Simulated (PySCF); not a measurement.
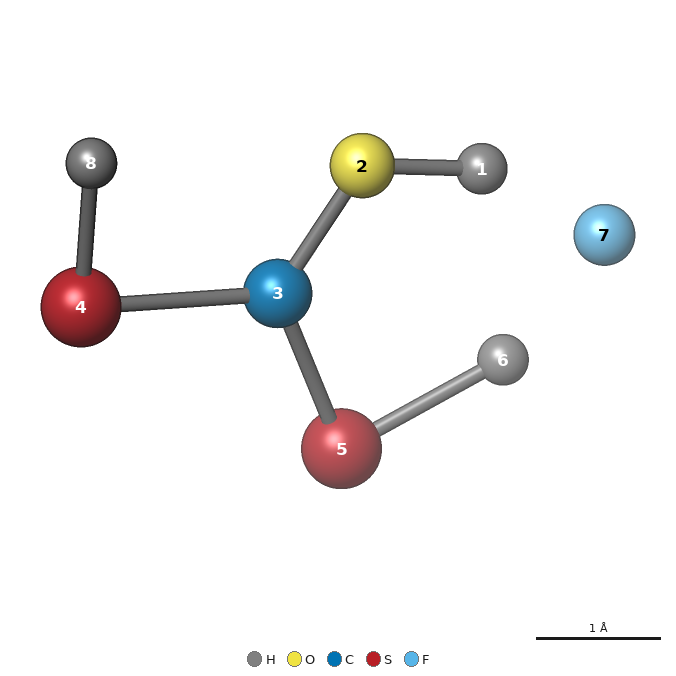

Figure drawn from computed geometries.

Orthographic view. Atoms fade into the background with distance from the viewer. Geometry: start.

Give the distance matrix in Å.

| atom | H1 | O2 | C3 | S4 | S5 | H6 | F7 | H8 |
| --- | --- | --- | --- | --- | --- | --- | --- | --- |
| H1 | 0.00 |  |  |  |  |  |  |  |
| O2 | 1.08 | 0.00 |  |  |  |  |  |  |
| C3 | 1.95 | 1.28 | 0.00 |  |  |  |  |  |
| S4 | 3.54 | 2.58 | 1.74 | 0.00 |  |  |  |  |
| S5 | 2.66 | 2.63 | 1.69 | 2.94 | 0.00 |  |  |  |
| H6 | 1.85 | 2.44 | 2.25 | 3.93 | 1.51 | 0.00 |  |  |
| F7 | 1.38 | 2.40 | 2.86 | 4.60 | 2.74 | 1.32 | 0.00 |  |
| H8 | 3.52 | 2.44 | 2.28 | 1.34 | 3.87 | 4.48 | 4.80 | 0.00 |

The PBE0-D4/def2-SVP run behind this (8 atoms in its input) needed 2.5 min of wall time on 4 threads of Intel Xeon at 2.5 GHz. The host was shared, so the time is rough.
